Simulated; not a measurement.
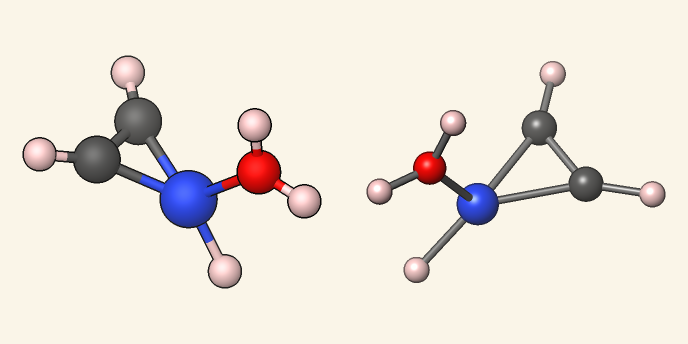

Source: calculation with the program.

The same structure drawn twice, from different directions. Colours: carbon dark grey, silicon blue, oxygen red, hydrogen pink.

State: charge +1, singlet.

### Count the atoms of each element.

C2H5OSi(+), 9 atoms: 2 carbon, 5 hydrogen, 1 oxygen and 1 silicon.

### How many sets of symmetry-equivalent atoms are there?

7: 2 C, 1 Si, 1 O, 2 H, 1 H, 1 H, 1 H.

### Give the symmetry (Schoenflies symbol).

Cs.

### Count the bonded pairs by element.

2 C–Si, 2 O–H, 2 C–H, 1 C–C, 1 Si–H, 1 O–Si. Sticks follow a distance rule.

Time and hardware: the PBE0-D4/def2-TZVP run behind this (9 atoms in its input) needed 55 s (wall time) on 2 threads of Arm Neoverse V1. The host was shared, and the program was a development build.
